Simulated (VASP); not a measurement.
# The band structure of SnSe monolayer

SnSe monolayer, with a = 4.443 Å and b = 4.191 Å in the plane. The plot shows bands calculated in VASP with the r²SCAN functional (a plane-wave cutoff of 350 eV and 7 × 7 × 1 k-points). Dots are the computed points. Zero is the top of the valence band.

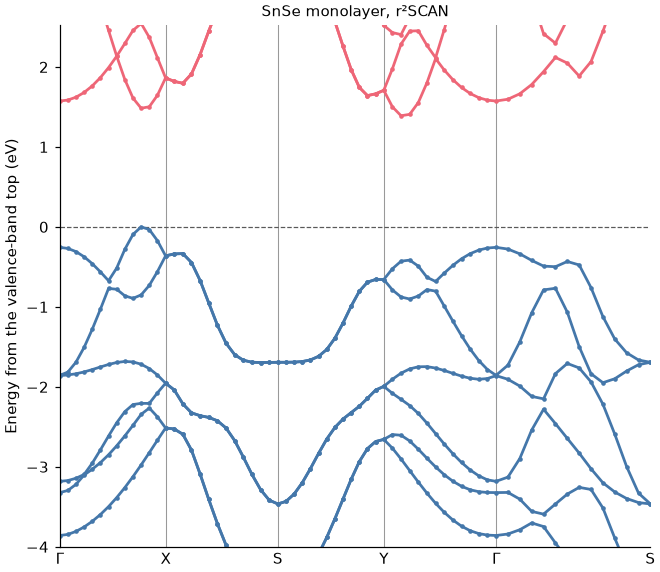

On the lines shown, the highest filled state is between X and Γ (about 23 % of the way from X), the lowest empty one between Y and Γ (about 15 % of the way from Y). That makes an indirect gap of 1.39 eV. Vertical transitions start at 1.48 eV, between X and Γ (about 23 % of the way from X). Spin–orbit coupling is left out.

| point | highest filled (eV) | lowest empty (eV) | difference (eV) |
| --- | --- | --- | --- |
| Γ | −0.26 | 1.57 | 1.83 |
| X | −0.36 | 1.86 | 2.23 |
| S | −1.69 | 3.51 | 5.21 |
| Y | −0.66 | 1.71 | 2.37 |

Some of these levels lie outside the frame of the plot.

The run (VASP, SCF and bands, r2SCAN+rVV10, SnSe, 4 atoms, k-mesh 7×7×1, cutoff 350 eV) took 1.8 min on 4 MPI ranks of Intel Xeon Platinum 8259CL at 2.50GHz (Skylake/Cascade Lake), shared host.
